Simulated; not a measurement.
## Ta2CF2 MXene monolayer in a perpendicular field

Aim: how the Ta2CF2 MXene monolayer screens a field along its normal, and what the field does to its bands. A positive field points along +c.

Calculated with an electronic-structure code; plane-wave DFT, PBE-D3(BJ), built-in PAW, in the first sound run; inputs show where later runs differ.

## 1. The starting structure

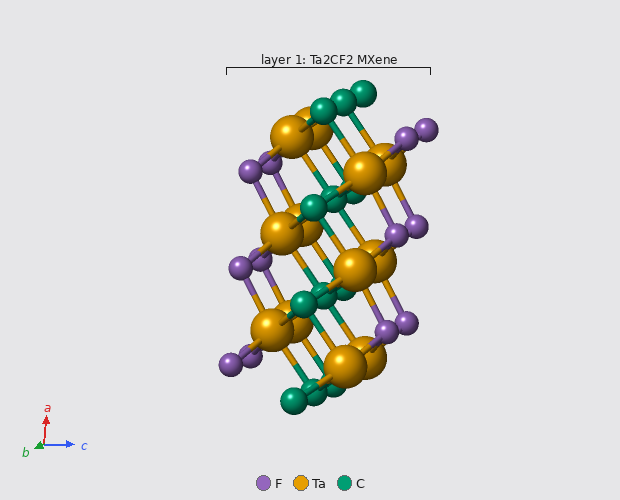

Start, viewed from the side, with the c axis across the page; fluorine purple, tantalum orange, carbon teal. 3×2×1 cells are drawn. Some periodic images of atoms are drawn too.

The cell holds 5 atoms: 2 F, 2 Ta and 1 C. Its edges and angles: a = 3.226 Å, b = 3.226 Å, c = 39.986 Å, α = 90.0°, β = 90.0°, γ = 120.0°. Vacuum lies along c.

## 2. Relaxing the slab

The starting cell is a guess, so the in-plane lattice and the atoms are relaxed first, with the slab cut off from its images along the normal.

File input.yaml:

```yaml
crystal:
  lattice:
    - [3.22608, 0.0, 0.0]
    - [-1.61304, 2.7938672346, 0.0]
    - [0.0, 0.0, 39.9857500326]
  atoms:
    - { symbol: F, position: [0.3333333333, 0.6666666667, 0.4439081419] }
    - { symbol: Ta, position: [0.6666666667, 0.3333333333, 0.4681655285] }
    - { symbol: C, position: [0.0, 0.0, 0.5] }
    - { symbol: Ta, position: [0.3333333333, 0.6666666667, 0.5318344715] }
    - { symbol: F, position: [0.6666666667, 0.3333333333, 0.5560918581] }
  periodic: [true, true, false]
kpoints:
  mp_grid: { grid: [12, 12, 1] }
hamiltonian:
  xc: pbe
  dispersion: d3bj
scf:
  occupations: { method: fermi_dirac, width: 0.05 }
  convergence: { dr2_threshold: 1.0e-09 }
relax:
  f_tol: 0.004
  max_steps: 90
  cell: {}
output:
  write_potential: true
  write_density: true
  volumetric_format: npy
```

Launch:

```
$ dft run input.yaml --threads 4 --pin off --max-ram 6144MiB --backend cpu --events-out ev --progress --plain --runs-dir out
```

Numbers of over 12 decimals in the logs are rounded to 6 here.

The log of the run:

```text
Warning: relax.cell: scf.convergence.dr2_threshold = 1e-9 eV is looser than the 2.382802411e-10 eV advised for a relaxation that steers and ends on the stress (1e-10 eV for each atom of the cell: 5, times the square of relax.cell.stress_2d_tol = 0.05 N/m over 14.5 Å (the atoms' height at the walk's start and 5 Å past either face), 3.452e-2 GPa, over a crystal's default 0.05). What an SCF threshold leaves in a stress goes as its square root, and in the free energy as the threshold itself, and one threshold admits the most on a small cell: [figures from the program's tests cut] Set scf.convergence.dr2_threshold to 2.382802411e-10 eV or tighter. [rest of the remark cut]
Engine: dft, aarch64-unknown-linux-gnu
Pseudopotentials: kind: paw
Pseudopotential: F, paw, valence charge 7, recommended cutoff 420 eV (normal), F.paw
Pseudopotential: Ta, paw, valence charge 13, recommended cutoff 420 eV (normal), Ta.paw
Pseudopotential: C, paw, valence charge 4, recommended cutoff 420 eV (normal), C.paw
Functional definition: PBE
  parameter kappa = 0.804
  parameter beta = 0.066725
  exchange = pbe_x(kappa = kappa, mu = beta*pi^2/3)
  correlation = pbe_c(beta = beta)
Crystal: 5 atoms, lattice volume = 360.401 Å³
Basis set: ecut = 420 eV, 7177 PW (Γ), exchange–correlation on 48×48×540 points (8 copies of the dense FFT grid, shifted against one another)
Bands: 27, of which v1, the nominal top of the filled ones, is band 22 counted from 1 (21 counted from 0)
Symmetry: 12 space group operations
Space group: P-3m1 (ITA 164), of the structure as read, at distance tolerance 7.1e-5 Å
k-points: 19 of 144
Non-local potential: F, projectors of the file, l = 0: 2, l = 1: 2, l = 2: 1
Non-local potential: Ta, projectors of the file, l = 0: 3, l = 1: 2, l = 2: 2, l = 3: 1
Non-local potential: C, projectors of the file, l = 0: 2, l = 1: 2, l = 2: 1
PAW form: soft (Blöchl's): semilocal exchange-correlation on the pseudo side does not see the compensation charge
PAW one-centre angular grid: F, 110 points (default); XC on 64 Gauss nodes
PAW one-centre angular grid: Ta, 590 points (default); XC on 64 Gauss nodes
PAW one-centre angular grid: C, 110 points (default); XC on 64 Gauss nodes
Initial density: superposition of atomic densities (neutral atoms: chi_scale 0, normalization atom), corrected by the library's trained network
Initial wavefunctions: pseudopotential atomic-orbital guess
Functional: x = pbe(κ = 0.804, μ = 0.219515), c = pbe(β = 0.066725)
SCF iter   1: F=—  HF=-21732.765744 eV  |F-HF|=—  |Δ(HF+E_count)|=         —  Δρ=3.16e-3  dr2=2.16e-1  ethr=1.77e-3  ⟨swp⟩=13.0  Hψ=3868  notcnv=0
preconditioner: auto → LDOS  [metal: Δε(μ)=0.093 eV  Ē_g=8.852 eV  σ=0.050 eV  W_gap=0.42  n_scr=24 (ndim 8)  ℏωp=9.6 eV  f_vac=0.809  D(μ)=3.97/eV (n_scr^D=16)  β→1.0]
SCF iter   2: F=—  HF=-21732.742478 eV  |F-HF|=—  |Δ(HF+E_count)|=   2.33e-2  Δρ=2.55e-3  dr2=2.68e-2  ethr=4.90e-4  ⟨swp⟩=4.7  Hψ=1384  notcnv=0
SCF iter   3: F=—  HF=-21732.740192 eV  |F-HF|=—  |Δ(HF+E_count)|=   2.29e-3  Δρ=1.00e-3  dr2=1.85e-2  ethr=6.10e-5  ⟨swp⟩=3.2  Hψ=1210  notcnv=0
SCF iter   4: F=—  HF=-21732.739494 eV  |F-HF|=—  |Δ(HF+E_count)|=   6.98e-4  Δρ=4.85e-4  dr2=5.83e-3  ethr=4.20e-5  ⟨swp⟩=2.6  Hψ=781  notcnv=0
SCF iter   5: F=—  HF=-21732.739134 eV  |F-HF|=—  |Δ(HF+E_count)|=   3.60e-4  Δρ=1.72e-4  dr2=3.03e-4  ethr=1.33e-5  ⟨swp⟩=3.5  Hψ=1005  notcnv=0
SCF iter   6: F=—  HF=-21732.739320 eV  |F-HF|=—  |Δ(HF+E_count)|=   1.86e-4  Δρ=4.38e-5  dr2=2.50e-5  ethr=6.90e-7  ⟨swp⟩=3.8  Hψ=1182  notcnv=0
SCF iter   7: F=—  HF=-21732.739425 eV  |F-HF|=—  |Δ(HF+E_count)|=   1.05e-4  Δρ=2.25e-5  dr2=2.86e-6  ethr=5.68e-8  ⟨swp⟩=3.9  Hψ=1170  notcnv=0
SCF iter   8: F=—  HF=-21732.739308 eV  |F-HF|=—  |Δ(HF+E_count)|=   1.17e-4  Δρ=6.02e-6  dr2=1.80e-7  ethr=6.49e-9  ⟨swp⟩=3.4  Hψ=1053  notcnv=0
SCF iter   9: F=—  HF=-21732.739309 eV  |F-HF|=—  |Δ(HF+E_count)|=   3.86e-7  Δρ=2.61e-6  dr2=1.76e-8  ethr=4.08e-10  ⟨swp⟩=3.3  Hψ=1142  notcnv=0
SCF iter  10: F=—  HF=-21732.739309 eV  |F-HF|=—  |Δ(HF+E_count)|=   4.15e-8  Δρ=7.76e-7  dr2=1.53e-9  ethr=4.00e-11  ⟨swp⟩=3.6  Hψ=1287  notcnv=0
SCF iter  11: F=-21732.739309 eV  HF=-21732.739309 eV  |F-HF|=2.62e-10  |Δ(HF+E_count)|=   4.47e-9  Δρ=1.23e-7  dr2=5.14e-11  ethr=2.27e-12  ⟨swp⟩=13.5  Hψ=4669  notcnv=0
SCF 1 converged in 11 iterations: F = -21732.739309 eV  dr2 = 5.14e-11
  greatest PAW one-centre occupation: 0.999 electrons in one spin orbital (limit 2), on the Ta atom at site 3 (counted from 0), in its partial waves of l = 0
relax step   1: F+E_penalty+E_count = -21732.73930856 eV  Δ(F+E_penalty+E_count) = +0.000e0 eV  max|allowed force component| = 7.779e0 eV/Å  Δτ_max = 0.0000 Å  P = +7.108 N/m  Ω = 360.401 Å³  fix = [c, alpha, beta]  reactions: c +0.000 N/m  (11 SCF iters, accepted)
Crystal: 5 atoms, lattice volume = 360.399 Å³
Initial density: handed on by an earlier stage of this run
Initial wavefunctions: those handed on with the density
iter 1 solved again at ethr=8.77e-4 eV; its pass at ethr=3.10e-3 eV (dr2=3.86e-1 eV) is discarded
SCF iter   1: F=—  HF=-21735.289401 eV  |F-HF|=—  |Δ(HF+E_count)|=         —  Δρ=1.02e-2  dr2=3.91e-1  ethr=8.77e-4  ⟨swp⟩=2.0  Hψ=4607  notcnv=0  defer=1
preconditioner: auto → LDOS  [metal: Δε(μ)=0.075 eV  Ē_g=8.996 eV  σ=0.050 eV  W_gap=0.33  n_scr=24 (ndim 8)  ℏωp=9.6 eV  f_vac=0.816  D(μ)=1.15/eV (n_scr^D=8)  β→1.0]
SCF iter   2: F=—  HF=-21735.263399 eV  |F-HF|=—  |Δ(HF+E_count)|=   2.60e-2  Δρ=6.55e-3  dr2=2.51e-1  ethr=8.77e-4  ⟨swp⟩=4.4  Hψ=1296  notcnv=0
SCF iter   3: F=—  HF=-21735.206613 eV  |F-HF|=—  |Δ(HF+E_count)|=   5.68e-2  Δρ=1.45e-3  dr2=1.11e-2  ethr=5.70e-4  ⟨swp⟩=3.9  Hψ=1266  notcnv=0
SCF iter   4: F=—  HF=-21735.206028 eV  |F-HF|=—  |Δ(HF+E_count)|=   5.86e-4  Δρ=3.95e-4  dr2=6.31e-4  ethr=2.52e-5  ⟨swp⟩=3.2  Hψ=1057  notcnv=0
SCF iter   5: F=—  HF=-21735.205894 eV  |F-HF|=—  |Δ(HF+E_count)|=   1.34e-4  Δρ=1.22e-4  dr2=3.52e-5  ethr=1.43e-6  ⟨swp⟩=3.5  Hψ=1186  notcnv=0
SCF iter   6: F=—  HF=-21735.205812 eV  |F-HF|=—  |Δ(HF+E_count)|=   8.21e-5  Δρ=3.02e-5  dr2=3.24e-6  ethr=8.01e-8  ⟨swp⟩=3.7  Hψ=1247  notcnv=0
SCF iter   7: F=—  HF=-21735.205693 eV  |F-HF|=—  |Δ(HF+E_count)|=   1.19e-4  Δρ=1.01e-5  dr2=1.99e-7  ethr=7.37e-9  ⟨swp⟩=3.3  Hψ=1064  notcnv=0
SCF iter   8: F=—  HF=-21735.205694 eV  |F-HF|=—  |Δ(HF+E_count)|=   1.02e-6  Δρ=4.00e-6  dr2=3.43e-8  ethr=4.51e-10  ⟨swp⟩=3.5  Hψ=1231  notcnv=0
SCF iter   9: F=—  HF=-21735.205694 eV  |F-HF|=—  |Δ(HF+E_count)|=   2.97e-8  Δρ=9.77e-7  dr2=2.26e-9  ethr=7.79e-11  ⟨swp⟩=3.7  Hψ=1164  notcnv=0
[...]
SCF iter   8: F=—  HF=-21735.483589 eV  |F-HF|=—  |Δ(HF+E_count)|=   7.78e-8  Δρ=1.12e-6  dr2=3.50e-9  ethr=2.04e-10  ⟨swp⟩=2.7  Hψ=941  notcnv=0  defer=2
SCF iter   9: F=-21735.483589 eV  HF=-21735.483589 eV  |F-HF|=3.01e-9  |Δ(HF+E_count)|=   6.53e-8  Δρ=3.46e-7  dr2=3.07e-10  ethr=2.27e-12  ⟨swp⟩=15.2  Hψ=5112  notcnv=0
SCF 3 converged in 9 iterations: F = -21735.483589 eV  dr2 = 3.07e-10
relax step   3: F+E_penalty+E_count = -21735.48358923 eV  Δ(F+E_penalty+E_count) = -2.779e-1 eV  max|allowed force component| = 1.134e0 eV/Å  Δτ_max = 0.1986 Å  P = +1.657 N/m  Ω = 350.110 Å³  energy of the carried Pulay correction = +5.396e-3 eV  fix = [c, alpha, beta]  reactions: c +0.000 N/m  (9 SCF iters, accepted)
[...]
relax step   4: F+E_penalty+E_count = -21735.50543889 eV  Δ(F+E_penalty+E_count) = -2.185e-2 eV  max|allowed force component| = 3.364e-1 eV/Å  Δτ_max = 0.0339 Å  P = -1.254 N/m  Ω = 351.853 Å³  energy of the carried Pulay correction = +4.471e-3 eV  fix = [c, alpha, beta]  reactions: c -0.000 N/m  (9 SCF iters, accepted)
[...]
relax step   5: F+E_penalty+E_count = -21735.51097565 eV  Δ(F+E_penalty+E_count) = -5.537e-3 eV  max|allowed force component| = 1.100e-2 eV/Å  Δτ_max = 0.0157 Å  P = +0.098 N/m  Ω = 350.880 Å³  energy of the carried Pulay correction = +4.987e-3 eV  fix = [c, alpha, beta]  reactions: c +0.000 N/m  (8 SCF iters, accepted)
[...]
relax step   6: F+E_penalty+E_count = -21735.51095176 eV  Δ(F+E_penalty+E_count) = +2.389e-5 eV  max|allowed force component| = 2.014e-2 eV/Å  Δτ_max = 0.0027 Å  P = -0.011 N/m  Ω = 350.930 Å³  energy of the carried Pulay correction = +4.960e-3 eV  fix = [c, alpha, beta]  reactions: c -0.000 N/m  (6 SCF iters, accepted)
[...]
relax step   7: F+E_penalty+E_count = -21735.51095026 eV  Δ(F+E_penalty+E_count) = +1.508e-6 eV  max|allowed force component| = 1.226e-4 eV/Å  Δτ_max = 0.0014 Å  P = -0.001 N/m  Ω = 350.973 Å³  energy of the carried Pulay correction = +4.937e-3 eV  fix = [c, alpha, beta]  reactions: c -0.000 N/m  (5 SCF iters, accepted)
[...]
relax step   8: F+E_penalty+E_count = -21735.50650780 eV  Δ(F+E_penalty+E_count) = +4.442e-3 eV  max|allowed force component| = 4.401e-4 eV/Å  Δτ_max = 0.0000 Å  P = -0.093 N/m  Ω = 350.973 Å³  fix = [c, alpha, beta]  reactions: c -0.000 N/m  stress off target by 9.25e-2 N/m on what of the cell is left free  SCF on the basis re-selected at this cell (its energy is not comparable with the rows above)  (5 SCF iters)
[...]
relax step   9: F+E_penalty+E_count = -21735.50666876 eV  Δ(F+E_penalty+E_count) = -1.610e-4 eV  max|allowed force component| = 2.048e-3 eV/Å  Δτ_max = 0.0009 Å  P = -0.005 N/m  Ω = 350.729 Å³  energy of the carried Pulay correction = +1.415e-4 eV  fix = [c, alpha, beta]  reactions: c -0.000 N/m  (5 SCF iters, accepted)
iter 1 solved again at ethr=1.11e-7 eV; its pass at ethr=3.10e-3 eV (dr2=4.89e-5 eV) is discarded
SCF iter   1: F=—  HF=-21735.506531 eV  |F-HF|=—  |Δ(HF+E_count)|=         —  Δρ=2.81e-6  dr2=4.72e-9  ethr=1.11e-7  ⟨swp⟩=7.9  Hψ=6705  notcnv=0
eigensolver tolerance schedule: the retry pair's looser diagonalisation over-reported the residual by 10358.90 of it (diagonalisation noise at 0.59 of the residual, at the tolerance the schedule requests for it); recorded, not acted on — ethr = c·dr2/N_el stays at c = 1.0e-1
SCF iter   2: F=—  HF=-21735.506540 eV  |F-HF|=—  |Δ(HF+E_count)|=   8.93e-6  Δρ=2.39e-6  dr2=1.10e-8  ethr=1.07e-11  ⟨swp⟩=7.1  Hψ=2405  notcnv=0
SCF iter   3: F=-21735.506540 eV  HF=-21735.506540 eV  |F-HF|=4.54e-9  |Δ(HF+E_count)|=   2.76e-9  Δρ=3.51e-7  dr2=1.37e-10  ethr=2.27e-12  ⟨swp⟩=17.0  Hψ=5783  notcnv=0
SCF 10 converged in 3 iterations: F = -21735.506540 eV  dr2 = 1.37e-10
relax step  10: F+E_penalty+E_count = -21735.50654014 eV  Δ(F+E_penalty+E_count) = +1.286e-4 eV  max|allowed force component| = 2.064e-3 eV/Å  Δτ_max = 0.0000 Å  P = -0.008 N/m  Ω = 350.729 Å³  fix = [c, alpha, beta]  reactions: c -0.000 N/m  stress off target by 7.92e-3 N/m on what of the cell is left free  SCF on the basis re-selected at this cell (its energy is not comparable with the rows above)  (3 SCF iters)
basis re-selected at this cell: Δ(F+E_penalty+E_count) = +1.286e-4 eV, ΔP = -0.002 N/m vs the last step (what re-selecting the basis moved, of the pressure what is left beyond the Pulay correction that the steps carried, after the strain that the cell walked since its last selection, with what the two solves' SCF thresholds leave and, on support functions, any second-order correction that the steps lacked; it is no m [...]
WARN: The output density's exchange-correlation potential varies sharply where the density is thin. Do not read a vacuum level from v_tot or v_xc, or from such a field of the output density. On a cell that repeats whose density bears no net charge and no dipole along the vacuum's axis use v_es (v_loc + v_h of the components); under efield.dipole_correction with no amplitude use v_es + v_field, which holds any externa [...]
SCF converged after 3 iterations
Free energy (F): -21735.506540 eV
Harris-Foulkes:  -21735.506540 eV  (|F-HF|=4.54e-9)
Internal energy: -21735.497511 eV  (E = F + TS)
E sigma→0 (E₀):  -21735.502026 eV
Entropy (-TS):   -0.009029 eV (-1.806 meV/atom)
Fermi energy:    -3.789418 eV
--- Per-component energies (eV) ---
  E_band       = -1141.252047
  E_kinetic    = 1239.847953
  E_local      = -162813.461688  (includes V_loc(G=0)·N_el)
  E_nonlocal   = 203.906658
  E_hartree    = 80634.337569
  E_xc         = -646.409948
  E_vxc        = -674.654327  (∫ρ·V_xc dr)
  E_paw        = -17294.037732  (= ΣΔE_a)
  E_vpaw       = -365.570169  (= ΣTr[D̂ρ^β])
  E_aug_tail   = 0.004448  (compensation charges beyond the density's cutoff)
  E_ewald      = 76941.376657
  E_disp       = -1.061427  (pairwise vdW)
  E_smearing   = -0.009029  (= −TS)
  E_closure    = 0.000000  (closes the sum)
  Σ components = -21735.506540   (vs F -21735.506540, Δ=0.00e0)
--- Forces (eV/Å), atoms counted from 1 ---
  atom   1  F      0.00000000     0.00000000     0.00005223
  atom   2  Ta     0.00000000    -0.00000000    -0.00206390
  atom   3  C      0.00000000    -0.00000000     0.00000000
  atom   4  Ta     0.00000000     0.00000000     0.00206390
  atom   5  F      0.00000000    -0.00000000    -0.00005223
  max |Σ_I F_I| component: 4.63e-18 eV/Å
--- 2D stress c σ (N/m, compression-positive) ---
       -0.007916      -0.000000      -0.000000
        0.000000      -0.007916      -0.000000
       -0.000000      -0.000000      -0.000000
  P = ½ c Tr σ = -0.0079 N/m
--- Band table (eV; the first three rows and the last of 19) ---
  k-point 0: bands = [... 18 lower, -8.9951, -8.9951, -5.5628, -5.5628, -4.4425, -3.2271, -2.5087, -2.5087, ... 1 higher]
  k-point 1: bands = [... 18 lower, -9.2116, -9.0271, -5.8069, -5.4007, -4.4078, -2.9330, -2.7168, -2.5150, ... 1 higher]
  k-point 2: bands = [... 18 lower, -9.5685, -9.0785, -6.3347, -4.9407, -4.3223, -3.1150, -2.5558, -2.4057, ... 1 higher]
  k-point 18: bands = [... 18 lower, -10.0098, -8.9247, -5.0016, -4.4743, -4.4743, -1.8425, -1.7136, -1.7136, ... 1 higher]
  the weakly bound empty levels are not read free of the cell's end (no_gap_told)
--- Relaxed structure (8 steps of the walk, 8 accepted, 2 SCFs on fresh bases) ---
  F+E_penalty+E_count = -21735.50654014 eV   max|allowed force component| = 2.064e-3 eV/Å   (the final SCF, on the basis selected at the relaxed cell)
  cell:  # Å, volume = 350.7287 Å³
    - [3.182495, 0, 0]
    - [-1.591247, 2.756122, 0]
    - [0, 0, 39.9857500326]
  atoms:
    - { symbol: F, position: [0.333333, 0.666667, 0.437434] }
    - { symbol: Ta, position: [0.666667, 0.333333, 0.472641] }
    - { symbol: C, position: [0, 0, 0.5] }
    - { symbol: Ta, position: [0.333333, 0.666667, 0.527359] }
    - { symbol: F, position: [0.666667, 0.333333, 0.562566] }
```

Wall time 35 s (4 threads of Arm Neoverse V1, shared host); peak memory 0.75 GiB.

Relaxation path:

```
step  energy less that of the first step (eV)  largest force component (eV/Å)  volume (Å³)
   1                                   0.0000                          7.7786       360.40
   2                                  -2.4664                          1.8406       360.40
   3                                  -2.7443                          1.1340       350.11
   4                                  -2.7661                          0.3364       351.85
   5                                  -2.7717                          0.0110       350.88
   6                                  -2.7716                          0.0201       350.93
   7                                  -2.7716                          0.0001       350.97
  8*                                  -2.7672                          0.0004       350.97
   9                                  -2.7674                          0.0020       350.73
 10*                                  -2.7672                          0.0021       350.73
```

Relaxation steps marked * repeat the geometry before them on a plane-wave basis chosen anew for their cell, so energy and pressure can jump there.

Forces are held to the 12 operations that the run works with; a distortion that breaks them can't arise in this run.

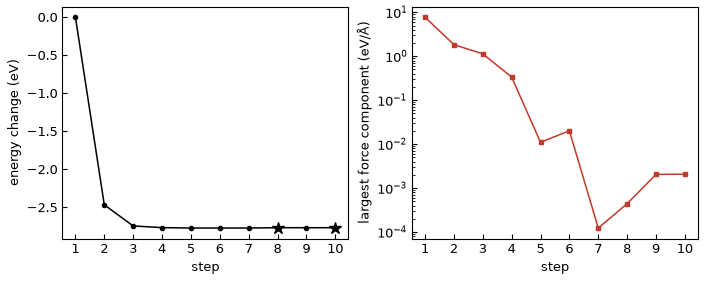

Energy and largest force along the relaxation. Stars mark steps on a basis chosen anew.

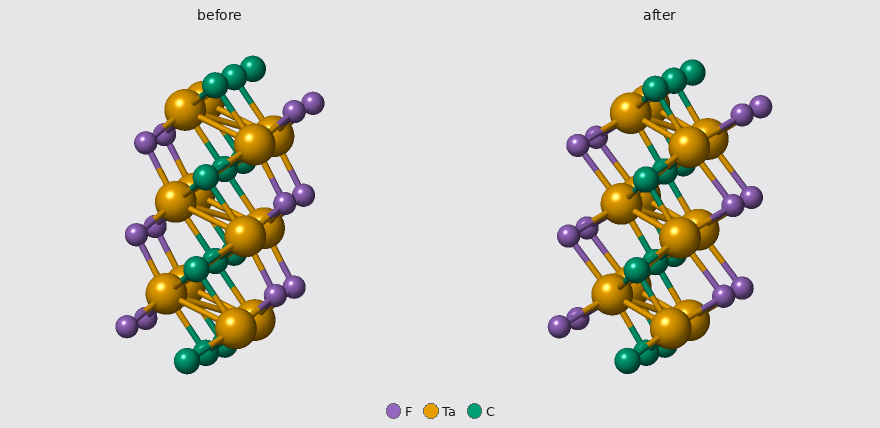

The structure before and after the relaxation, drawn at the same scale.

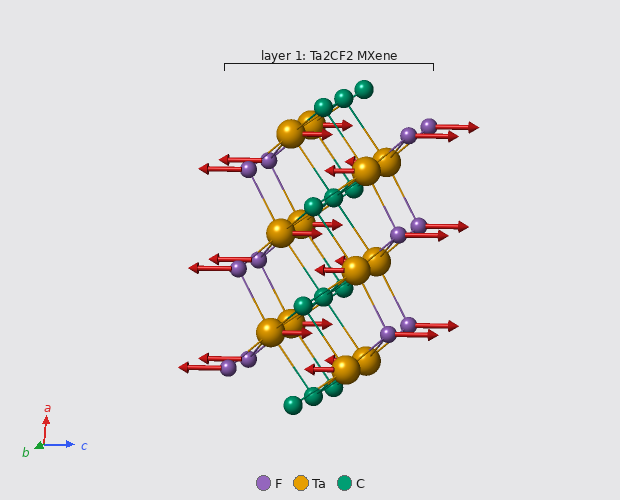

Displacements in the relaxation, exaggerated, measured against the changing cell; the longest in the cell stands for 0.26 Å. 3×2×1 cells are drawn. Some periodic images of atoms are drawn too.

```
cell as run  before  after  change
      a (Å)   3.226  3.182  -1.4 %
      b (Å)   3.226  3.182  -1.4 %
```

The atoms that moved most (Å, along periodic axes as changes of fractional coordinates times the final cell, across vacuum about the mean position):

```
atom     dx     dy      dz  length
  F1  0.000  0.000  -0.259   0.259
  F5  0.000  0.000   0.259   0.259
 Ta4  0.000  0.000  -0.179   0.179
 Ta2  0.000  0.000   0.179   0.179
```

Final coordinates:

```xyz
5
Lattice="3.1825 0.0000 0.0000 -1.5912 2.7561 0.0000 0.0000 0.0000 39.9858" Properties=species:S:1:pos:R:3
F     0.0000    1.8374   17.4911
Ta    1.5912    0.9187   18.8989
C     0.0000    0.0000   19.9929
Ta    0.0000    1.8374   21.0869
F     1.5912    0.9187   22.4946
```

This step gave:

```
energy at zero smearing : -21735.5020 eV
```

The lattice constant a goes from 3.226 to 3.182 Å.

[end of part 1 of 4]

[Logs are printed without paths, hosts, clocks, repeated set-up lines and the standing remarks that a program may print on its own settings, such as how far it seeks lower states.]

[Hosts, paths, dates, database ids (printed as entryN), source tags and the programs' standing remarks are cut or masked in the printed files.]

[Maps of the electrostatic potential energy from the program leave out the sawtooth potential of an applied field or a dipole correction, so their vacuum need not be flat; planar profiles and work functions include it.]
